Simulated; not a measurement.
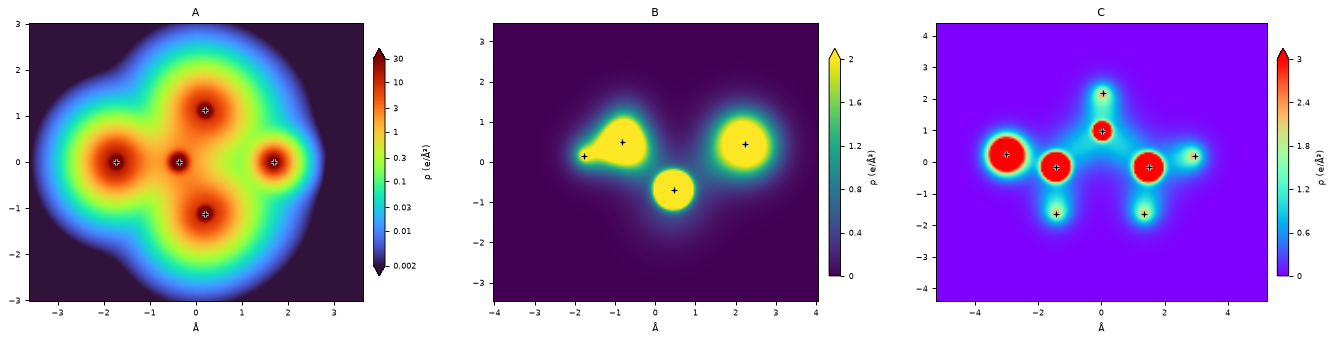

The electron density of 3 systems, each on a plane through atoms (crosses mark nuclei in the plane).

Level of theory: isolated molecule in a Gaussian basis; Kohn-Sham density functional theory, functional PBE0.

System 1: BFH$_{4}$Si$_{2}$, the molecular plane. Geometry: B3LYP-D3(BJ)/def2-SVP.

```xyz
8

B    -1.1026   -0.3918    1.1748
F    -0.9366    1.7605   -1.1091
Si   -0.7720    0.2455   -0.5470
Si   -0.6897   -2.2161    1.0739
H    -0.2930   -0.5467   -1.7096
H    -1.4878    0.2166    2.1329
H    -0.7655   -3.2334    2.1617
H    -0.2155   -2.8698   -0.1797
```

System 2: CFLiO$_{2}$, the molecular plane. Geometry: BLYP-D3(BJ)/def2-SVP.

```xyz
5

C    -0.6090    0.7715   -0.6549
F     0.6471    0.7098   -0.1370
Li   -2.5224    0.8653   -1.4434
O    -0.8413    0.0895   -1.6920
O    -1.4452    1.5061   -0.0582
```

System 3: ClH$_{3}$NOSi (SMILES N[Si](O)Cl) (doublet), the plane of atoms Cl1, Si4 and N2. Geometry: B3LYP/6-31G*.

```yaml
atoms:
  - { symbol: Cl, position_ang: [-1.5784, -1.4869, 0.1327] }
  - { symbol: N, position_ang: [0.2467, 0.9230, -0.1934] }
  - { symbol: O, position_ang: [0.9108, -0.7378, 1.9084] }
  - { symbol: Si, position_ang: [0.3781, -0.7274, 0.3361] }
  - { symbol: H, position_ang: [-0.3246, 1.1239, -1.0081] }
  - { symbol: H, position_ang: [1.0893, 1.4901, -0.1976] }
  - { symbol: H, position_ang: [0.5072, -0.0699, 2.4881] }
```

Which map belongs to which system?

Panel A is system 2, CFLiO$_{2}$: the plane holds C, F, Li and O. C–O (1.26 Å): ρ at the midpoint is about 3 e/Å³. Panel B is system 3, ClH$_{3}$NOSi: the plane holds Cl, N, Si and H. Si–N (1.74 Å): ρ is about 1.1 e/Å³ halfway. Panel C is system 1, BFH$_{4}$Si$_{2}$: the plane holds B, F, Si and H. Si–F (1.62 Å): the density is about 1.1 e/Å³ at the midpoint.

Run times: 3 timed runs behind this (inputs of 5 to 8 atoms) needed 4.5 to 12 s of wall time each, on 1 to 2 threads of Arm Neoverse V1 or Arm Neoverse V2. Launch command of the longest: `dft run input.yaml --threads 1 --pin off --max-ram 2610MiB --events-out events.jsonl --progress --plain --runs-dir runs`. The hosts were shared, and the program was a development build.
